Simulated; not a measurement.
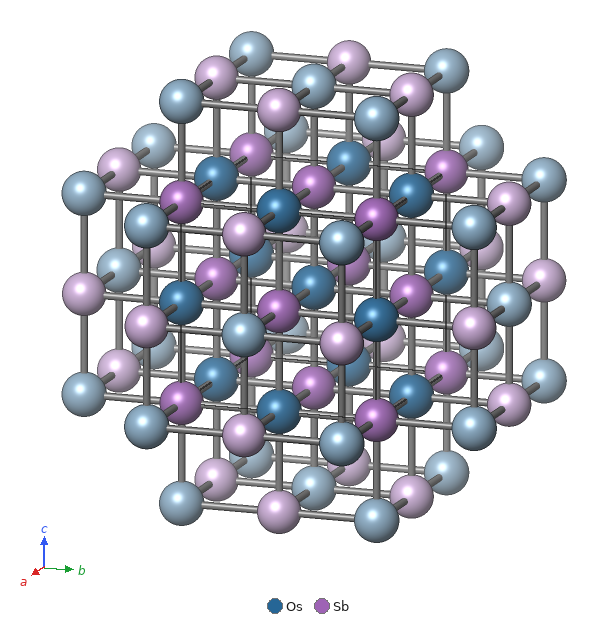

The image is a ball-and-stick drawing of a crystal, viewed slightly off an axis. The lines enclose the conventional unit cell; boundary atoms appear with their images. Atoms of adjacent cells appear where they bond to atoms in the box, in fainter colours.

SbOs, rock salt (NaCl type), space group Fm-3m (No. 225), a = 5.427 Å, b = 5.427 Å, c = 5.427 Å, α = 90.00°, β = 90.00°, γ = 90.00°. Source of the structure: a structure type filled with these elements by a generator (whether the compound takes this form wasn't checked). Earlier steps of the study, as a rule a relaxation of our own, may have changed the cell and positions, so they can lie some per cent off the listed ones. The program was used for an electronic-structure calculation on it.

This one geometry was computed with an electronic-structure code (DFT, plane waves, PAW) at five levels of theory: PBEsol, r2SCAN, PBE, LDA and PBE with spin-orbit coupling.

**Which level gives the highest pressure at this volume, and what does that say about its equilibrium volume?**

Highest: PBE with spin-orbit coupling (1.5 GPa), which points to the largest equilibrium volume. Lowest, with the smallest volume: LDA (-8.8 GPa). Levels within 0.5 GPa of each other can't be told apart.

**How does the band gap change with the level of theory?**

All levels give a metal.

**Collect the results in a table.**

| level | cutoff (eV) | k-mesh of the run's cell | gap (eV) | pressure (GPa) |
| --- | --- | --- | --- | --- |
| PBEsol | 420 | 12×12×12 | metal | -5.9 |
| r2SCAN | 500 | 12×12×12 | metal | -3.4 |
| PBE | 420 | 12×12×12 | metal | -0.1 |
| LDA | 420 | 12×12×12 | metal | -8.8 |
| PBE with spin-orbit coupling | 420 | 12×12×12 | metal | 1.5 |

Gaps are taken on the k-mesh, the band path or extra points of each run.

Wall-clock times with 2 atoms in the input: LDA single point, 3.1 s; PBEsol single point, 3.1 s; r2SCAN single point, 7.5 s; PBE single point, 20 s; PBE single point with spin-orbit coupling, 24 s. They ran on 2 threads of Arm Neoverse N1. Launch command: `dft run input.yaml --threads 2 --pin off --max-ram 2662MiB --backend cpu --events-out ev --progress --plain --runs-dir out`. This isn't a like-for-like benchmark. The hosts were shared, so the times are rough. The program was a development build.
